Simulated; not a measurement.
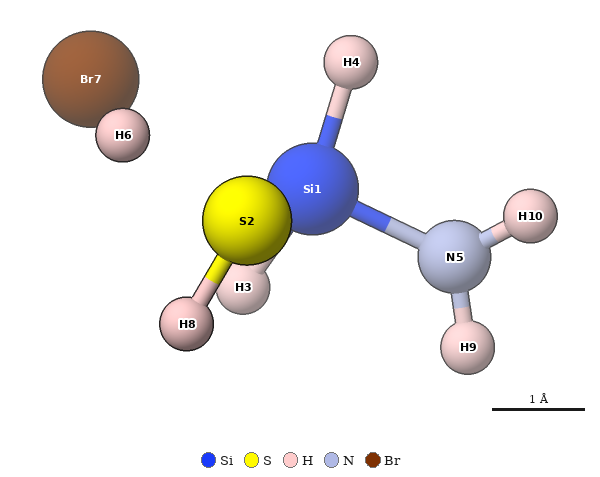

Fig. 1: The structure as given in the input (ball-and-stick view, seen at a tilt; atoms are numbered from 1 in the order of the input).

# Geometry relaxation, with input and output: SiNH6SBr (part 1 of 2)

- system: SiNH6SBr
- method: RKS PBE0/def2-SVP

The input holds or restrains some coordinates. It belongs to a series of runs on one base structure; here: pulled along the bonds that form and break, towards end B. Figures and captions count atoms from 1; the log counts them from 0 in places.

Input file:
```yaml
crystal:
  periodic: [false, false, false]
  atoms:
    - { symbol: Si, position_ang: [-0.2008, -0.3147, -0.5142] }
    - { symbol: S, position_ang: [1.1361, 1.0623, 1.126] }
    - { symbol: H, position_ang: [-1.4644, 0.3998, -0.435] }
    - { symbol: H, position_ang: [0.922, -0.8827, -1.2355] }
    - { symbol: "N", position_ang: [-0.6448, -1.6914, 0.4093] }
    - { symbol: H, position_ang: [1.2216, 2.0275, -0.3764] }
    - { symbol: Br, position_ang: [0.3575, 1.7661, -2.1503] }
    - { symbol: H, position_ang: [0.1097, 1.7966, 1.5357] }
    - { symbol: H, position_ang: [-1.4257, -1.7127, 1.0431] }
    - { symbol: H, position_ang: [-0.0112, -2.4508, 0.5973] }
basis:
  gaussian: { orbitals: def2-SVP }
hamiltonian:
  xc: pbe0
relax:
  f_tol: 0.15
  max_steps: 25
  restrain:
    - { distance: [0, 6], at: 2.31, k: 30.0 }
    - { distance: [5, 1], at: 1.36, k: 30.0 }
    - { distance: [0, 1], at: 3.46, k: 30.0 }
    - { distance: [5, 6], at: 2.81, k: 30.0 }
```

Command:
```bash
dft run input.yaml --threads 2 --pin off --max-ram 3072MiB --backend cpu --events-out ev --progress --plain --runs-dir out
```

The program's output:
```
The last accepted step is kept in [file] (removed where the run ends without a failure and the disk answers)
Engine: dft, aarch64-unknown-linux-gnu
Functional definition: PBE0
  parameter a = 0.25
  parameter kappa = 0.804
  parameter beta = 0.06672455060314922
  exchange = (1 - a)*pbe_x(kappa = kappa, mu = beta*pi^2/3) + a*exact_x
  correlation = pbe_c(beta = beta)
1168 factors; integrals over basis functions are off by at most 4.0e-4 eV
mean field evaluation 1: about -90309.4130 eV, gradient 5.0e1 eV
mean field evaluation 2: about -90297.6831 eV, gradient 8.2e1 eV
mean field evaluation 4: about -90314.5429 eV, gradient 2.7e0 eV
mean field evaluation 8: about -90314.5741 eV, gradient 4.2e-2 eV
mean field evaluation 16: about -90314.5741 eV, gradient 6.5e-5 eV
mean field -90314.57409135 eV, -3318.9993804400 hartree, gradient 6.5e-5 eV, S^2 0.000000; 0 other end points of the search recorded, 0 dependent functions left out
the calculation of the forces begins
reference -90314.57411782 eV, -3318.9993814127 hartree; 39, 39 occupied and 73, 73 virtual orbitals, 1168 factors
relax step   1: F+E_penalty+E_count = -90314.57409135 eV  Δ(F+E_penalty+E_count) = +0.000e0 eV  max|allowed force component| = 2.243e0 eV/Å  E_restraint = 28.28802283 eV  max|allowed force component, restraints' pulls added| = 3.318e1 eV/Å  Δτ_max = 0.0000 Å  (26 SCF iters, accepted)
  distance Si 0 - Br 6 = 2.7052 Å
  distance H 5 - S 1 = 1.7878 Å
  distance Si 0 - S 1 = 2.5246 Å
  distance H 5 - Br 6 = 1.9904 Å
these checks for a lower state are left out or cut short: starts, cluster_reference, orbital_swaps, neighbouring_geometries, increment
1168 factors; integrals over basis functions are off by at most 3.6e-4 eV
mean field -90314.52070826 eV, -3318.9974186479 hartree, gradient 7.8e-5 eV, S^2 0.000000; 0 other end points of the search recorded, 0 dependent functions left out
[... from here on the field's lines of each further geometry are left out, up to the last ...]
relax step   2: F+E_penalty+E_count = -90314.52070826 eV  Δ(F+E_penalty+E_count) = +5.338e-2 eV  max|allowed force component| = 2.638e0 eV/Å  E_restraint = 12.51801800 eV  max|allowed force component, restraints' pulls added| = 2.172e1 eV/Å  Δτ_max = 0.1950 Å  (31 SCF iters, accepted)
relax step   3: F+E_penalty+E_count = -90314.61107692 eV  Δ(F+E_penalty+E_count) = -9.037e-2 eV  max|allowed force component| = 1.958e0 eV/Å  E_restraint = 2.99320034 eV  max|allowed force component, restraints' pulls added| = 7.931e0 eV/Å  Δτ_max = 0.1979 Å  (30 SCF iters, accepted)
relax step   4: F+E_penalty+E_count = -90314.62927532 eV  Δ(F+E_penalty+E_count) = -1.820e-2 eV  max|allowed force component| = 1.816e0 eV/Å  E_restraint = 0.10295284 eV  max|allowed force component, restraints' pulls added| = 1.819e0 eV/Å  Δτ_max = 0.1943 Å  (30 SCF iters, accepted)
relax step   5: F+E_penalty+E_count = -90314.75171947 eV  Δ(F+E_penalty+E_count) = -1.224e-1 eV  max|allowed force component| = 7.964e-1 eV/Å  E_restraint = 0.03835869 eV  max|allowed force component, restraints' pulls added| = 8.027e-1 eV/Å  Δτ_max = 0.2000 Å  (29 SCF iters, accepted)
relax step   6: F+E_penalty+E_count = -90314.78685074 eV  Δ(F+E_penalty+E_count) = -3.513e-2 eV  max|allowed force component| = 5.761e-1 eV/Å  E_restraint = 0.00716471 eV  max|allowed force component, restraints' pulls added| = 5.041e-1 eV/Å  Δτ_max = 0.1946 Å  (29 SCF iters, accepted)
relax step   7: F+E_penalty+E_count = -90314.86500560 eV  Δ(F+E_penalty+E_count) = -7.815e-2 eV  max|allowed force component| = 5.379e-1 eV/Å  E_restraint = 0.00503228 eV  max|allowed force component, restraints' pulls added| = 3.861e-1 eV/Å  Δτ_max = 0.2000 Å  (30 SCF iters, accepted)
relax step   8: F+E_penalty+E_count = -90315.04924263 eV  Δ(F+E_penalty+E_count) = -1.842e-1 eV  max|allowed force component| = 6.613e-1 eV/Å  E_restraint = 0.00723723 eV  max|allowed force component, restraints' pulls added| = 8.353e-1 eV/Å  Δτ_max = 0.1934 Å  (30 SCF iters, accepted)
relax step   9: F+E_penalty+E_count = -90315.31055296 eV  Δ(F+E_penalty+E_count) = -2.613e-1 eV  max|allowed force component| = 6.313e-1 eV/Å  E_restraint = 0.00718322 eV  max|allowed force component, restraints' pulls added| = 8.343e-1 eV/Å  Δτ_max = 0.1926 Å  (28 SCF iters, accepted)
relax step  10: F+E_penalty+E_count = -90315.58585840 eV  Δ(F+E_penalty+E_count) = -2.753e-1 eV  max|allowed force component| = 8.208e-1 eV/Å  E_restraint = 0.00734470 eV  max|allowed force component, restraints' pulls added| = 6.465e-1 eV/Å  Δτ_max = 0.1947 Å  (28 SCF iters, accepted)
relax step  11: F+E_penalty+E_count = -90315.82451293 eV  Δ(F+E_penalty+E_count) = -2.387e-1 eV  max|allowed force component| = 1.665e0 eV/Å  E_restraint = 0.00942738 eV  max|allowed force component, restraints' pulls added| = 1.505e0 eV/Å  Δτ_max = 0.1903 Å  (28 SCF iters, accepted)
relax step  12: F+E_penalty+E_count = -90315.95906534 eV  Δ(F+E_penalty+E_count) = -1.346e-1 eV  max|allowed force component| = 7.811e-1 eV/Å  E_restraint = 0.01800526 eV  max|allowed force component, restraints' pulls added| = 9.201e-1 eV/Å  Δτ_max = 0.1948 Å  (28 SCF iters, accepted)
relax step  13: F+E_penalty+E_count = -90316.00623393 eV  Δ(F+E_penalty+E_count) = -4.717e-2 eV  max|allowed force component| = 9.951e-1 eV/Å  E_restraint = 0.01512158 eV  max|allowed force component, restraints' pulls added| = 6.246e-1 eV/Å  Δτ_max = 0.1566 Å  (27 SCF iters, accepted)
relax step  14: F+E_penalty+E_count = -90316.05132399 eV  Δ(F+E_penalty+E_count) = -4.509e-2 eV  max|allowed force component| = 7.391e-1 eV/Å  E_restraint = 0.01444903 eV  max|allowed force component, restraints' pulls added| = 2.015e-1 eV/Å  Δτ_max = 0.1681 Å  (28 SCF iters, accepted)
relax step  15: F+E_penalty+E_count = -90316.10888722 eV  Δ(F+E_penalty+E_count) = -5.756e-2 eV  max|allowed force component| = 8.569e-1 eV/Å  E_restraint = 0.01721758 eV  max|allowed force component, restraints' pulls added| = 4.930e-1 eV/Å  Δτ_max = 0.1921 Å  (28 SCF iters, accepted)
relax step  16: F+E_penalty+E_count = -90316.17598988 eV  Δ(F+E_penalty+E_count) = -6.710e-2 eV  max|allowed force component| = 1.375e0 eV/Å  E_restraint = 0.01341461 eV  max|allowed force component, restraints' pulls added| = 9.240e-1 eV/Å  Δτ_max = 0.1956 Å  (28 SCF iters, accepted)
relax step  17: F+E_penalty+E_count = -90316.28889858 eV  Δ(F+E_penalty+E_count) = -1.129e-1 eV  max|allowed force component| = 9.455e-1 eV/Å  E_restraint = 0.00832442 eV  max|allowed force component, restraints' pulls added| = 5.537e-1 eV/Å  Δτ_max = 0.2000 Å  (27 SCF iters, accepted)
relax step  18: F+E_penalty+E_count = -90316.38181646 eV  Δ(F+E_penalty+E_count) = -9.292e-2 eV  max|allowed force component| = 5.746e-1 eV/Å  E_restraint = 0.00419008 eV  max|allowed force component, restraints' pulls added| = 2.878e-1 eV/Å  Δτ_max = 0.2000 Å  (27 SCF iters, accepted)
relax step  19: F+E_penalty+E_count = -90316.42200304 eV  Δ(F+E_penalty+E_count) = -4.019e-2 eV  max|allowed force component| = 3.102e-1 eV/Å  E_restraint = 0.00340079 eV  max|allowed force component, restraints' pulls added| = 9.965e-2 eV/Å  Δτ_max = 0.2000 Å  (27 SCF iters, accepted)
relax step  20: F+E_penalty+E_count = -90316.42346633 eV  Δ(F+E_penalty+E_count) = -1.463e-3 eV  max|allowed force component| = 5.697e-1 eV/Å  E_restraint = 0.00335234 eV  max|allowed force component, restraints' pulls added| = 4.516e-1 eV/Å  Δτ_max = 0.1936 Å  (27 SCF iters, accepted)
relax step  21: F+E_penalty+E_count = -90316.45083920 eV  Δ(F+E_penalty+E_count) = -2.737e-2 eV  max|allowed force component| = 5.401e-1 eV/Å  E_restraint = 0.00364641 eV  max|allowed force component, restraints' pulls added| = 3.066e-1 eV/Å  Δτ_max = 0.2000 Å  (28 SCF iters, accepted)
relax step  22: F+E_penalty+E_count = -90316.46965269 eV  Δ(F+E_penalty+E_count) = -1.881e-2 eV  max|allowed force component| = 3.396e-1 eV/Å  E_restraint = 0.00386125 eV  max|allowed force component, restraints' pulls added| = 6.934e-2 eV/Å  Δτ_max = 0.2000 Å  (27 SCF iters, accepted)
relax step  23: F+E_penalty+E_count = -90316.47462118 eV  Δ(F+E_penalty+E_count) = -4.968e-3 eV  max|allowed force component| = 7.187e-1 eV/Å  E_restraint = 0.00357584 eV  max|allowed force component, restraints' pulls added| = 4.849e-1 eV/Å  Δτ_max = 0.1950 Å  (27 SCF iters, accepted)
relax step  24: F+E_penalty+E_count = -90316.49276023 eV  Δ(F+E_penalty+E_count) = -1.814e-2 eV  max|allowed force component| = 4.780e-1 eV/Å  E_restraint = 0.00290266 eV  max|allowed force component, restraints' pulls added| = 1.536e-1 eV/Å  Δτ_max = 0.1997 Å  (27 SCF iters, accepted)
the calculation of the forces begins
reference -90316.49828559 eV, -3319.0700932741 hartree; 39, 39 occupied and 73, 73 virtual orbitals, 1168 factors
relax step  25: F+E_penalty+E_count = -90316.49825923 eV  Δ(F+E_penalty+E_count) = -5.499e-3 eV  max|allowed force component| = 4.094e-1 eV/Å  E_restraint = 0.00280514 eV  max|allowed force component, restraints' pulls added| = 9.305e-2 eV/Å  Δτ_max = 0.1289 Å  (28 SCF iters, accepted)
  distance Si 0 - Br 6 = 2.3001 Å
  distance H 5 - S 1 = 1.3556 Å
  distance Si 0 - S 1 = 3.4682 Å
  distance H 5 - Br 6 = 2.8089 Å
1168 factors; integrals over basis functions are off by at most 9.4e-4 eV
mean field evaluation 192: about -90316.4979 eV, gradient 4.7e-1 eV
```

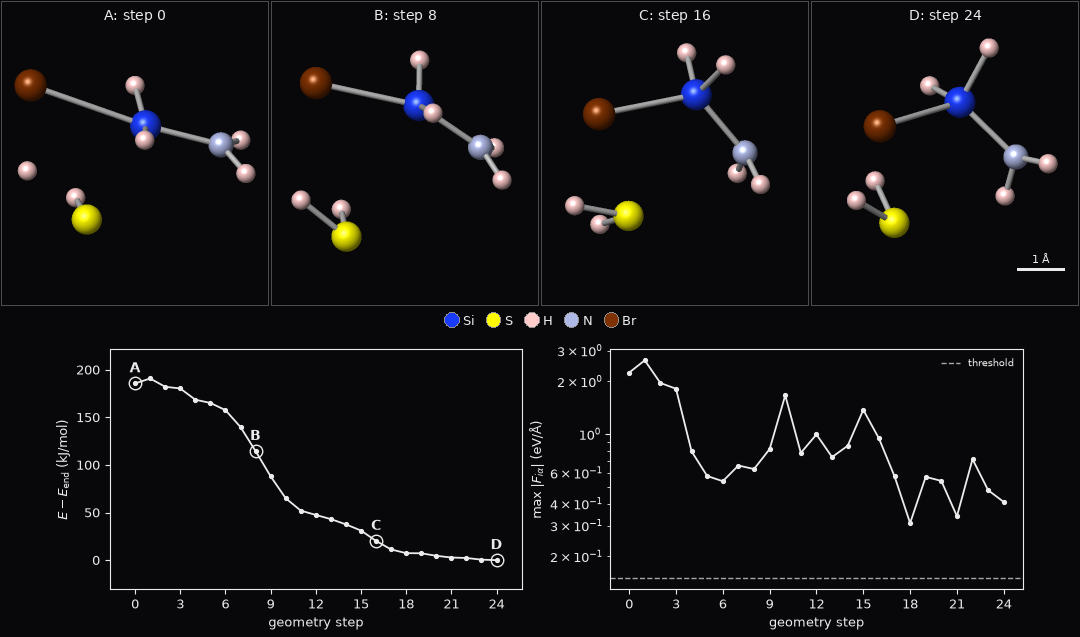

Fig. 2: Frames of the restrained relaxation (ball-and-stick view, seen at a tilt) above the curves, on which the letters mark them (the first geometry is step 0 here and step 1 in the log).

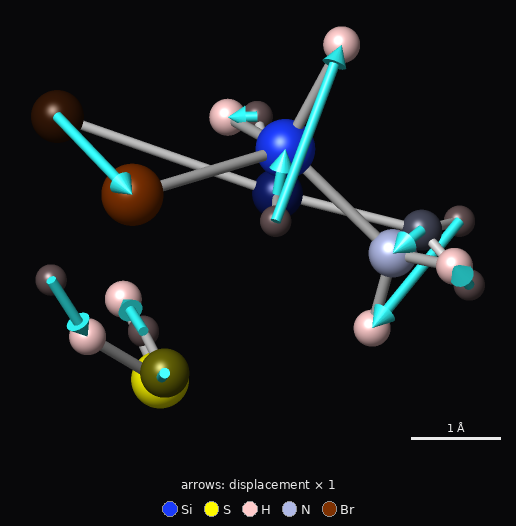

Fig. 3: Start (faint) and end (solid) with the displacements as teal arrows, at true length (ball-and-stick view, seen at a tilt). The two geometries are laid on each other by the best rigid fit. The largest move after the best rigid fit is that of H4, 2.22 Å. By element the largest moves are H 2.22 Å, Br 1.57 Å, S 0.85 Å, Si 0.54 Å, N 0.51 Å. Distances before and after: S2–H6 1.788 → 1.356 Å, Si1–Br7 2.705 → 2.300 Å, Si1–H4 1.450 → 1.490 Å, Si1–H3 1.454 → 1.482 Å. New bonds form: S2–H6 (1.79 → 1.36 Å). Among the angles that change: N5–Si1–Br7 174.8° → 116.8°, H3–Si1–H4 153.2° → 112.2°, H3–Si1–Br7 80.5° → 104.9°. The energy falls by 185.7 kJ/mol in 24 geometry steps. Largest force component: 2.2 eV/Å at the start, 0.41 eV/Å at the end. (Atoms are counted from 1 in the order of the input.)

```
mean field -90316.49825923 eV, -3319.0700923054 hartree, gradient 8.5e-6 eV, S^2 0.000000; 1 other end points of the search recorded, 0 dependent functions left out
the calculation of the forces begins
reference -90316.49828559 eV, -3319.0700932741 hartree; 39, 39 occupied and 73, 73 virtual orbitals, 1168 factors
Total energy: -90316.49828559 eV, -3319.0700932741 hartree
Atom 0 at    -0.436212    -0.468213    -0.960067 Å, force     0.156943    -0.083974    -0.409410 eV/Å
Atom 1 at     0.522168     1.498289     1.731195 Å, force     0.079996     0.254611     0.127259 eV/Å
Atom 2 at    -1.376482     0.604070    -0.558407 Å, force    -0.014496    -0.002405     0.003936 eV/Å
Atom 3 at    -0.970905    -1.296835    -2.076421 Å, force     0.008325     0.035914     0.013810 eV/Å
Atom 4 at    -0.076904    -1.529258     0.326205 Å, force    -0.032428     0.014247    -0.026722 eV/Å
Atom 5 at     1.056486     1.915110     0.557149 Å, force    -0.030998    -0.057522     0.078878 eV/Å
Atom 6 at     1.338776     0.631087    -1.925070 Å, force    -0.243900    -0.137184     0.154835 eV/Å
Atom 7 at    -0.608360     2.216517     1.552991 Å, force     0.045115    -0.044767     0.003706 eV/Å
Atom 8 at     0.224199    -1.129415     1.208112 Å, force     0.031524    -0.010582     0.056071 eV/Å
Atom 9 at     0.327234    -2.441352     0.144312 Å, force    -0.000080     0.031660    -0.002362 eV/Å
Dipole moment:    -0.187244    -0.115924     0.253203 e Å
```

Trajectory as extended XYZ (Å, eV, eV/Å), 25 frames, from step=1 to step=25:
```
10
Properties=species:S:1:pos:R:3:forces:R:3 step=1 energy=-90314.57409
Si   -0.2008   -0.3147   -0.5142    0.4268   0.0269   1.8124
S     1.1361    1.0623    1.1260    0.4548   0.4910  -2.2434
H    -1.4644    0.3998   -0.4350   -0.4833   0.3201  -0.2988
H     0.9220   -0.8827   -1.2355    0.3854  -0.1084  -0.5391
N    -0.6448   -1.6914    0.4093   -0.0380  -0.0876  -0.2494
H     1.2216    2.0275   -0.3764   -0.6902  -1.4010   0.4818
Br    0.3575    1.7661   -2.1503    0.6343   0.6270   0.6468
H     0.1097    1.7966    1.5357   -0.5987   0.3392   0.2319
H    -1.4257   -1.7127    1.0431   -0.3407   0.0678   0.1773
H    -0.0112   -2.4508    0.5973    0.2497  -0.2751  -0.0194
10
Properties=species:S:1:pos:R:3:forces:R:3 step=2 energy=-90314.52071
Si   -0.2687   -0.3495   -0.6502    0.6173  -0.1322   1.6724
S     1.2360    1.1919    1.1710    0.1824   0.9613  -2.6377
H    -1.4752    0.4055   -0.4411   -0.8730   0.3592  -0.0852
H     0.9278   -0.8855   -1.2464    0.5521  -0.4081  -0.5641
N    -0.6443   -1.6871    0.4035    0.0597   0.4560  -0.6333
H     1.2775    2.0039   -0.1911   -0.2572  -1.4268   1.9133
Br    0.2794    1.6814   -2.2220    0.0791  -0.0586   0.2752
H     0.1036    1.8003    1.5381   -0.3164   0.2474   0.1415
H    -1.4271   -1.7105    1.0427   -0.2179   0.1097   0.0290
H    -0.0090   -2.4504    0.5956    0.1740  -0.1079  -0.1112
10
Properties=species:S:1:pos:R:3:forces:R:3 step=3 energy=-90314.61108
Si   -0.3389   -0.3826   -0.8006    0.6717  -0.3407   1.9583
S     1.3329    1.3220    1.2224   -0.2863   0.4337  -0.9331
H    -1.4921    0.4110   -0.4400   -0.9078   0.1935   0.0009
H     0.9378   -0.8951   -1.2555    0.4335  -0.5356  -0.4790
N    -0.6421   -1.6736    0.3889    0.0446   0.6701  -0.9460
H     1.3419    2.0001   -0.0041   -0.0210  -0.4436   0.8647
Br    0.1927    1.5672   -2.2770   -0.1722  -0.3351   0.0243
H     0.1031    1.8029    1.5389    0.2171   0.0148  -0.0271
H    -1.4273   -1.7057    1.0374   -0.0152   0.1858  -0.2120
H    -0.0081   -2.4463    0.5896    0.0355   0.1572  -0.2510
10
Properties=species:S:1:pos:R:3:forces:R:3 step=4 energy=-90314.62927
Si   -0.3701   -0.4005   -0.8664    0.5147  -0.3822   1.8157
S     1.4289    1.4564    1.3247   -0.6576   0.0321   0.0951
H    -1.5386    0.3918   -0.4421   -0.5616  -0.0990  -0.0096
H     0.9385   -0.9403   -1.2780    0.1011  -0.4643  -0.2627
N    -0.6536   -1.6607    0.3332    0.0085   0.2515  -0.3843
H     1.4036    2.0450    0.1133    0.0676   0.0804  -0.1336
Br    0.1057    1.4097   -2.2874   -0.0255   0.2370  -0.4502
H     0.1217    1.8070    1.5447    0.5358  -0.0932  -0.0022
H    -1.4258   -1.6843    1.0031    0.0344   0.2122  -0.3309
H    -0.0102   -2.4242    0.5549   -0.0174   0.2256  -0.3372
```

The PBE0/def2-SVP relaxation behind this (10 atoms in its input) took 91 s on 2 threads of Arm Neoverse V2, with a peak memory of 0.27 GiB. The host was shared with other jobs. The program was a development build.
